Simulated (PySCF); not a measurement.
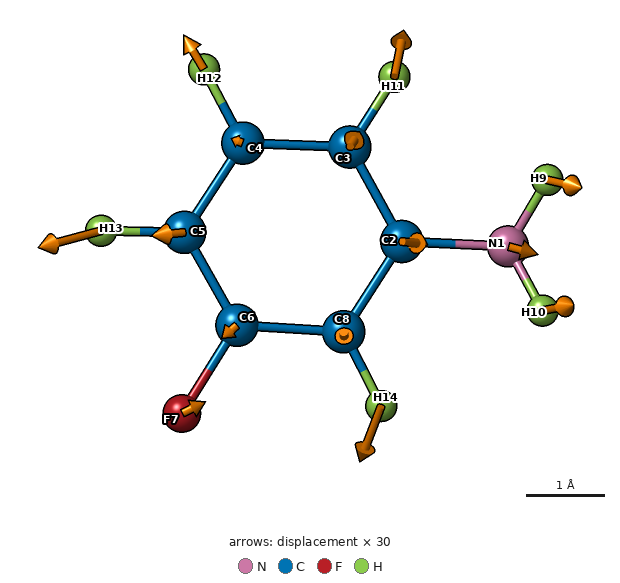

A relaxation of C$_{6}$H$_{6}$FN. The starting structure is drawn; orange arrows show the displacements, magnified 30 times. The two geometries are superimposed by the best rigid fit.

The picture is a ball-and-stick view, seen at a tilt.

The start comes from GFN2-xTB.

Method: PBE0-D3(BJ)/def2-SVP geometry optimisation, gas phase in PySCF. 

Q: Atoms of which element are displaced furthest, and by how much?

A: Hydrogen: up to 0.034 Å, against 0.019 Å for carbon.

Q: Describe the change and its energy.

A: After 4 geometry steps the energy has fallen by 0.83 kcal/mol. Largest force component: 0.77 eV/Å at the start, 0.018 eV/Å at the end. The atom that moves furthest after the best rigid fit is H13 (0.034 Å). Largest moves by element: H 0.034 Å, C 0.019 Å, N 0.014 Å, F 0.012 Å. Some distances before and after: C6–F7 1.353 → 1.334 Å, C3–H11 1.080 → 1.093 Å, C2–C3 1.397 → 1.408 Å, C3–C4 1.380 → 1.390 Å. The run took about 60 core-seconds on a shared host.
